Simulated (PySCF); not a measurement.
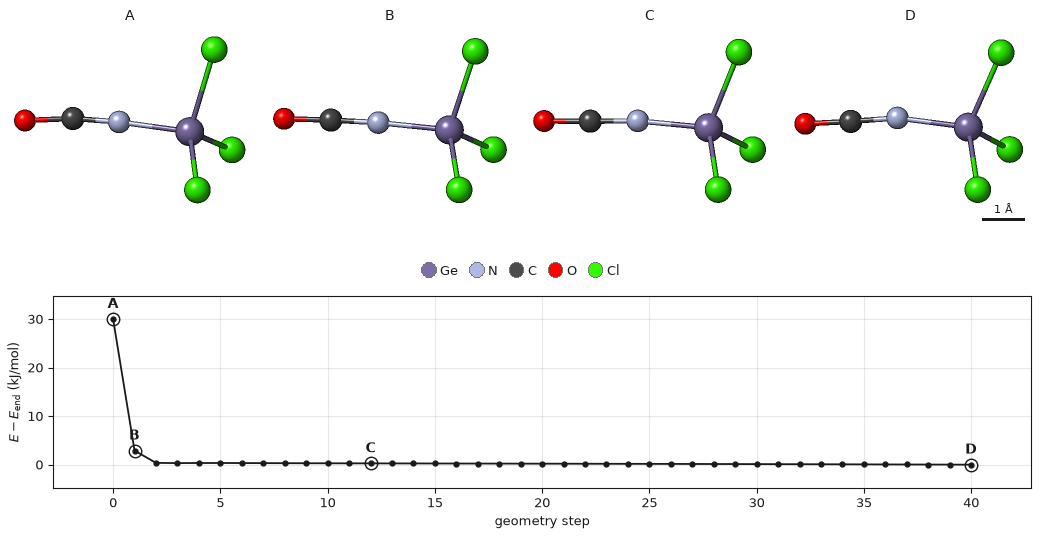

Frames of a relaxation of GeCNOCl3, marked on the history of the run. The picture is a ball-and-stick view, seen at a tilt.

The start comes from GFN2-xTB. Its atoms were then displaced at random by about 0.03 Å.

These are results of PBE0-D3(BJ)/def2-SVP geometry optimisation, gas phase (PySCF), not measurements. 

**Describe the path.**

The relaxation stopped without meeting its thresholds, so the last structure isn't shown to be converged. After 40 geometry steps the energy has fallen by 30.0 kJ/mol. The atom that moves furthest after the best rigid fit is a Cl atom (0.19 Å). Largest moves by element: Cl 0.19 Å, O 0.17 Å, N 0.15 Å, Ge 0.12 Å, C 0.10 Å. Near-neighbour distances that change, for instance: Cl–Ge 2.218 → 2.120 Å, Cl–Ge 2.050 → 2.123 Å, C–N 1.171 → 1.200 Å, C–O 1.179 → 1.163 Å. Among the angles between lasting bonds that change: Ge–N–C 176.4° → 166.8°, N–C–O 170.4° → 178.6°, N–Ge–Cl 102.9° → 109.2°. The run took 12 min on 1 thread of AMD EPYC, on a shared host. From step 0 to 1: the O atom moves most (0.08 Å), energy −27.1 kJ/mol. From step 1 to 12: a Cl atom moves most (0.09 Å), energy −2.63 kJ/mol. From step 12 to 40: N and O atoms move most (0.09 Å), energy −0.27 kJ/mol.
